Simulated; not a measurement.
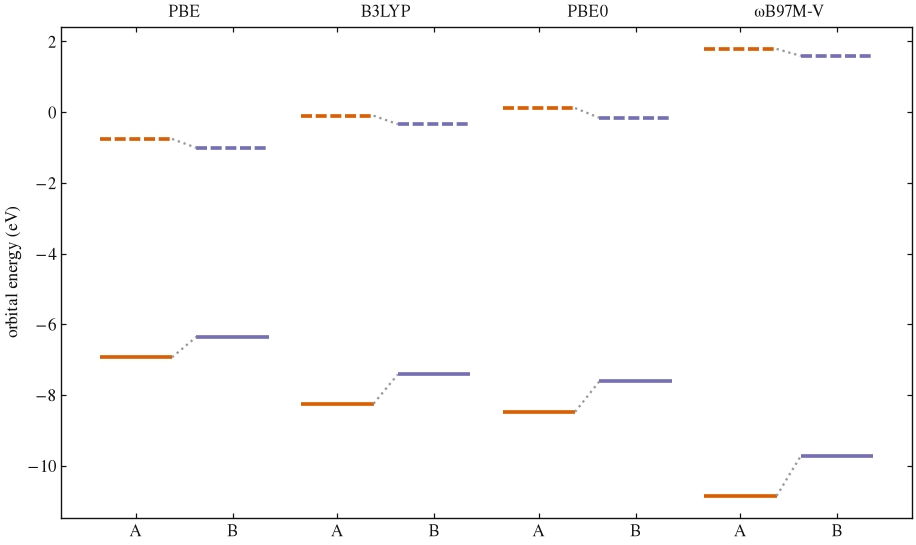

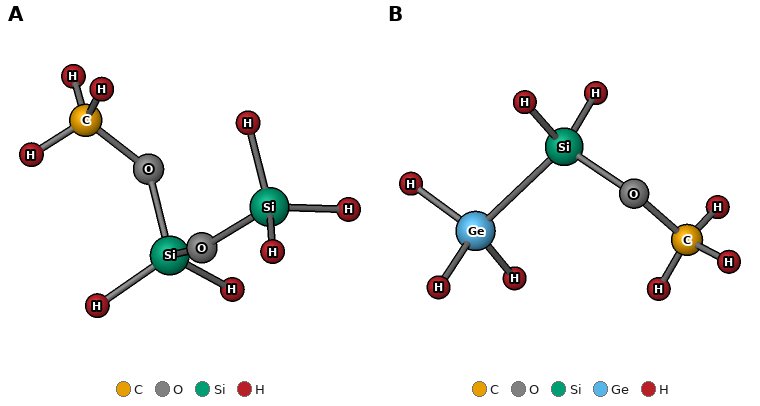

One change: A, CH₈O₂Si₂ (SMILES CO[SiH2]O[SiH3]), becomes B, CH₈GeOSi (SMILES CO[SiH2][GeH3]). SiH₃O (bound through O) on Si is replaced by GeH₃. HOMO (solid) and LUMO (dashed) computed in def2-TZVPP at PBE0-D4/def2-TZVP geometries, both minima by their frequencies, gas phase. Empty levels above zero depend strongly on the basis.

> What does the change do to HOMO and LUMO?

PBE: the HOMO rises by 0.58 eV, the LUMO falls by 0.25 eV, and the separation goes from 6.18 to 5.35 eV. B3LYP: the HOMO rises by 0.82 eV, the LUMO falls by 0.24 eV, and the separation goes from 8.15 to 7.08 eV. PBE0: the HOMO rises by 0.86 eV, the LUMO falls by 0.27 eV, and the separation goes from 8.59 to 7.46 eV. ωB97M-V: the HOMO rises by 1.13 eV, the LUMO falls by 0.20 eV, and the separation goes from 12.65 to 11.32 eV.

> Do the functionals agree on the effect?

They agree on the direction for both levels; the HOMO shift lies between 0.58 and 1.13 eV and the LUMO shift between −0.27 and −0.20 eV, while the separations themselves differ by up to 6.5 eV between functionals.

Note: one conformer of each flexible molecule.
